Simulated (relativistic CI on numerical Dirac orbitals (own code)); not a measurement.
```
atom Ho  Z=67  charge=3  electrons=64
nucleus A=165  rms_radius_fm=5.2022
hamiltonian dirac-coulomb  breit=on  qed=on  c_scale=1
orbitals kli  potential=per-configuration
slater_scale 0.8
correlation none
mixing on
configurations
  [Xe] 4f10
  [Kr] 4d9 4f11 5s2 5p6
end
absorption N4,5 T=10 lorentz=0.5 gauss=0.2
crystal_field D3d B20=1200 B40=-1030 B43=-640 B60=-320 B63=770 B66=210
```

Multiplet model: relativistic Dirac–Coulomb–Breit theory, one configuration a step, Slater integrals scaled by 0.8, 10 K, Voigt broadening (Lorentzian 0.5 eV, Gaussian 0.2 eV full widths), computed with a radial Dirac CI code. Dichroism is for the ground state at zero temperature, magnetised by a magnetic field of 10 T along z.

The N₄,₅ X-ray absorption spectrum that results:

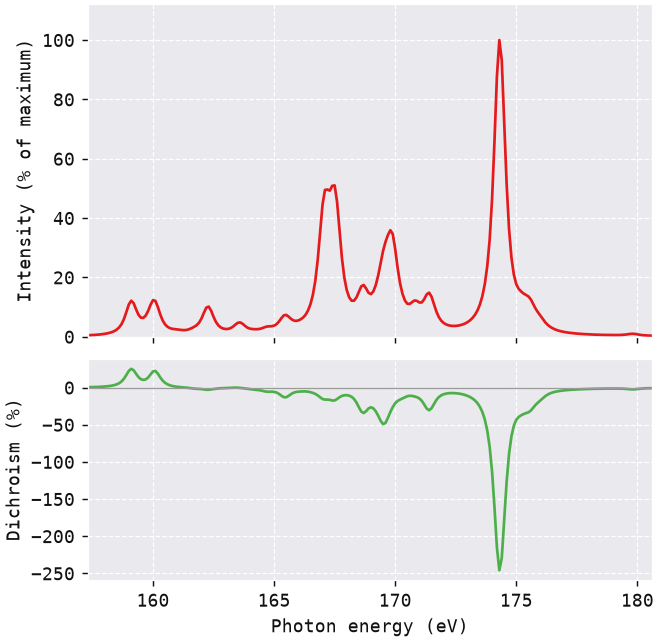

The main maxima lie at 159.1 eV (12), 160.0 eV (12), 162.3 eV (10), 165.5 eV (7), 167.5 eV (51), 168.7 eV (17), 169.8 eV (36), 170.8 eV (12), 171.4 eV (15) and 174.3 eV (100), heights in % of the largest; the centroid is at 169.8 eV. The ground state has S = 1.94. The circular dichroism (Δm = −1 less Δm = +1) is largest at 174.3 eV, −246 % of the isotropic maximum. The magnetised ground state has ⟨Lz⟩ = −5.04 and ⟨Sz⟩ = −1.60.

Known limits: free-ion energies, so absolute edge positions are off by a few eV from solids; core and valence shell share one n, so the strongest features autoionise and are far broader and can lie several eV off in experiment.
